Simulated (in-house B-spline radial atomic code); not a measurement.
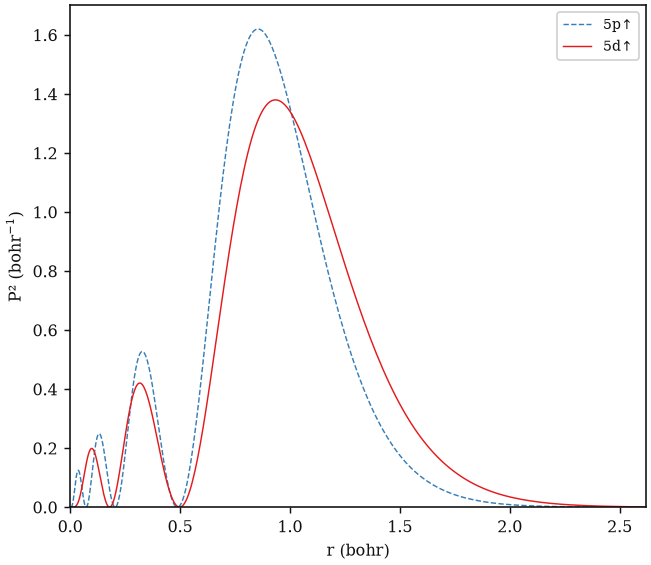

The polonium ion Po¹²⁺; electrons: [Xe] 4f14 5d4 (high spin). The calculation used an in-house B-spline radial code at this level: non-relativistic LDA (Slater, VWN5), spin-polarised, spherical fractional occupations, point nucleus, basis-set limit.

```
Z = 84
electrons = 72.0
configuration = [Xe] 4f14 5d4
hamiltonian = nr
method = lda,vwn
spin_polarised = True
```

Launched within a batch that task.json describes:
```bash
python run_scf.py task.json out
```

The plot shows the radial probability densities P² of 5d up and 5p up.

Read the plot.

Answer. 5p up: outer maximum at 0.855 bohr, ⟨r⟩ = 0.907 bohr, 3 nodes, eigenvalue −295.3 eV; 5d up: outer maximum at 0.934 bohr, ⟨r⟩ = 1.01 bohr, 2 nodes, eigenvalue −226.9 eV.

The calculation behind this took 0.43 s (wall time) on one thread (processor not recorded).
